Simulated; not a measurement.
C₂H₅F₃N₂Si₂ (SMILES N#C[SiH2]N[SiH2]C(F)(F)F)

Input

```
crystal:
  periodic: [false, false, false]
  atoms:
    - {symbol: C, position_ang: [-1.312914, -1.049946, -0.417280]}
    - {symbol: C, position_ang: [1.320138, 1.231572, 2.356957]}
    - {symbol: F, position_ang: [1.430321, 1.051010, 3.679204]}
    - {symbol: F, position_ang: [2.133501, 2.245404, 2.021684]}
    - {symbol: F, position_ang: [0.060801, 1.642082, 2.110742]}
    - {symbol: "N", position_ang: [-2.048876, -1.816086, 0.047403]}
    - {symbol: "N", position_ang: [1.394873, -0.053902, -0.333970]}
    - {symbol: Si, position_ang: [-0.121370, 0.183126, -1.143295]}
    - {symbol: Si, position_ang: [1.704185, -0.369063, 1.347101]}
    - {symbol: H, position_ang: [-0.747292, 1.518979, -0.954202]}
    - {symbol: H, position_ang: [0.034364, -0.113864, -2.591786]}
    - {symbol: H, position_ang: [2.216815, 0.155834, -0.894650]}
    - {symbol: H, position_ang: [3.144318, -0.689334, 1.529825]}
    - {symbol: H, position_ang: [0.797608, -1.420780, 1.875283]}
basis:
  gaussian: {orbitals: def2-SVPD}
hamiltonian: {xc: {name: PBE0}}
output: {forces: true, orbitals: {seedname: orbitals}}
```

Command:

```sh
dft run input.yaml --threads 2 --pin off --max-ram 5220MiB --events-out events.jsonl --progress --plain --runs-dir runs
```

Geometry: PBE0-D3(BJ)/def2-SVP.

All numbers below come from isolated molecule in a Gaussian basis; Kohn-Sham density functional theory, functional PBE0.

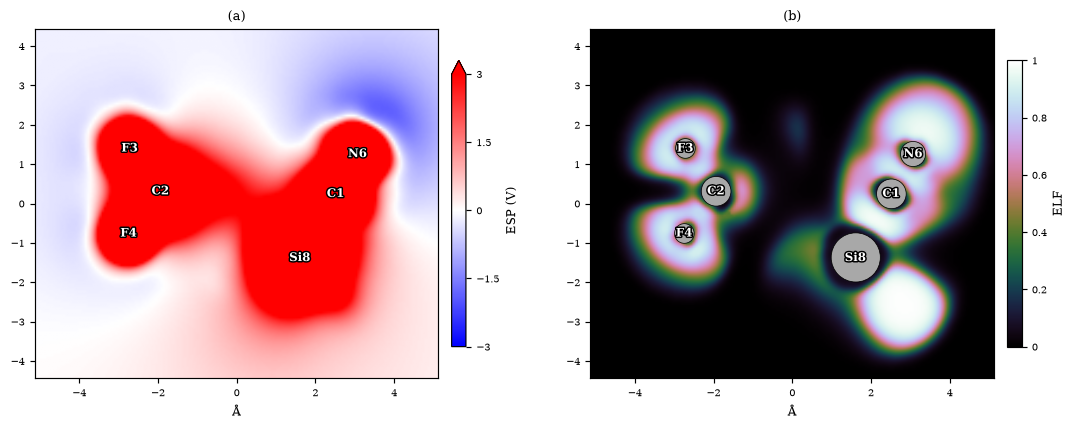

Figure 1. (a) molecular electrostatic potential; (b) ELF on the plane of atoms F3, C2 and F4. Grey discs cover the atomic cores in the ELF map.

**Describe what can be read from this map.**

The plane passes through C, F, N and Si nuclei. C–N (1.16 Å): the ELF peaks at about 0.85 between the atoms (a short, multiple covalent bond). C–F (1.34 Å): the ELF peaks at about 0.85 between the atoms; a shared but strongly polarised pair. C–Si (1.86 Å): the ELF peaks at about 1 between the atoms; a covalent bond. The ELF also peaks beside F4, F3 and N6, away from the bonds: lone-pair regions. In this plane, outside the dense part of the molecule, the potential is most negative (−1.9 V) near N6.

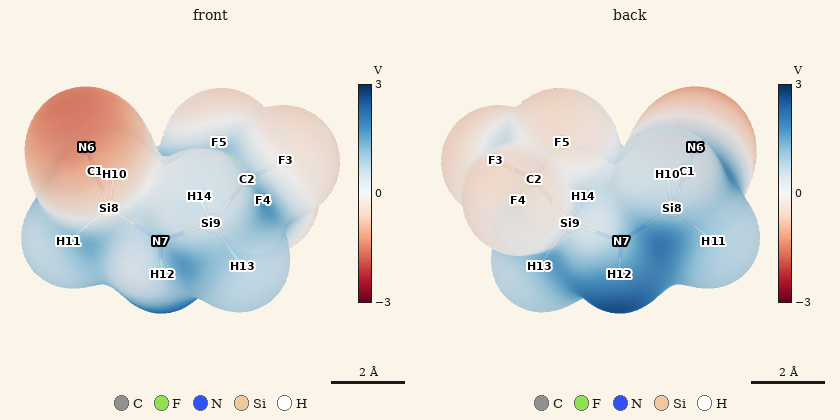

Figure 2. The electrostatic potential painted on the density surface at 0.002 e/bohr³, seen from the front and from behind; red is negative and blue positive.

**Which sites attract a positive test charge, and which a negative one?**

A positive charge is drawn to the negative regions and a negative charge to the positive ones. The most negative region (about −1.6 V) lies over N6, the most positive (about +2.6 V) over H12. N6 is a likely acceptor of a hydrogen bond.

**What dipole moment does the calculation give?**

Its dipole moment is 4.35 D.

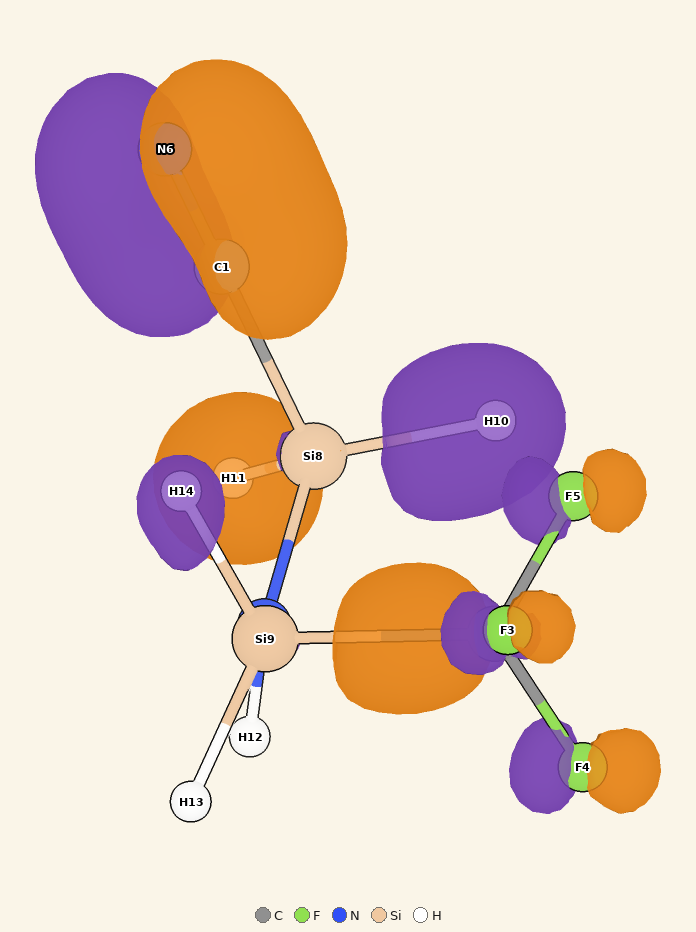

Figure 3. The HOMO−1 at ±0.15 Å⁻³ᐟ² (orange and purple are the two phases), seen at an oblique angle.

**What is the character of this orbital?**

It lies mainly on N6 (about 30 %), C1 (about 20 %), Si8 (about 10 %), H11 (about 10 %), H10 (about 10 %) and Si9 (about 5 %). Its energy is −9.85 eV.

Time and hardware: the run behind this (14 atoms in its input) took 32 s (wall time) on 2 threads of Intel Xeon at 2.5 GHz (Skylake/Cascade Lake). The host was shared with other jobs. The program was a development build.
